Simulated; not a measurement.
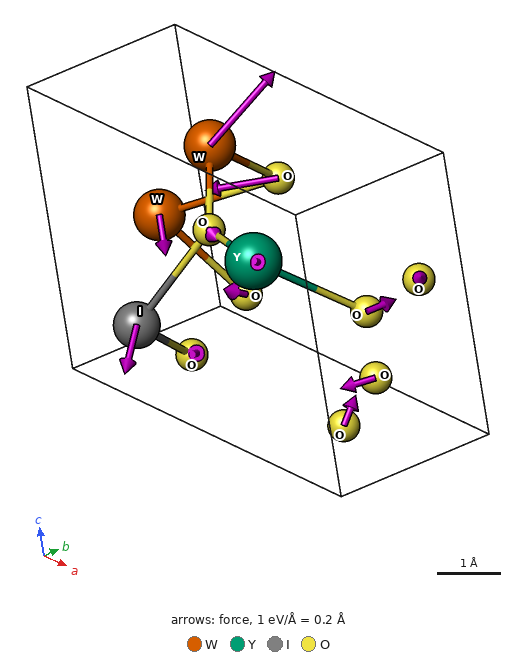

Starting geometry of solid YW2IO8 (a generated structure, set up in P1) with the computed forces as purple arrows. The picture is a ball-and-stick view of the cell of the calculation, seen slightly off an axis.

The start is a substituted structure.

Computed with DFT, PAW plane waves, PBE+U. (plane-wave cutoff 420 eV; k-point mesh 3 × 4 × 4; occupations fermi dirac; smearing width 0.0533 eV; mesh shifted by (0.5, 0, 0); collinear spin; U = 3.88 eV on W d; atoms relaxed in a fixed cell; force threshold 0.03 eV/Å; at most 60 steps)

> Is this structure relaxed? If not, where do the atoms go?

It isn't relaxed: the largest force vector, on a W atom, is 7.98 eV/Å. The final displacements follow the starting forces only in part (cosine between the two patterns 0.57). Over 15 geometry steps the energy falls by 582 meV per atom. Largest force component: 6.5 eV/Å at the start, 0.027 eV/Å at the end. The largest move is that of an O atom, 0.65 Å roughly along [2 2 3]. Largest moves by element: O 0.65 Å, I 0.46 Å, Y 0.45 Å, W 0.34 Å. The lattice vectors keep their values. Near-neighbour distances that change, for instance: I–O 2.098 → 3.039 Å, O–Y 2.927 → 2.258 Å, O–Y 2.867 → 3.512 Å, I–O 2.680 → 3.204 Å. Bonds break: I–O (2.10 → 3.04 Å). Among the angles between lasting bonds that change: O–I–O 150.3° → 178.7°, W–O–Y 138.6° → 164.8°, W–O–Y 151.4° → 128.9°. The space group stays P1 (No. 1). The program noted that the starting moments weren't kept. The run took 10 min on 2 threads of Arm Neoverse V2 (shared host), peak memory 0.9 GiB.
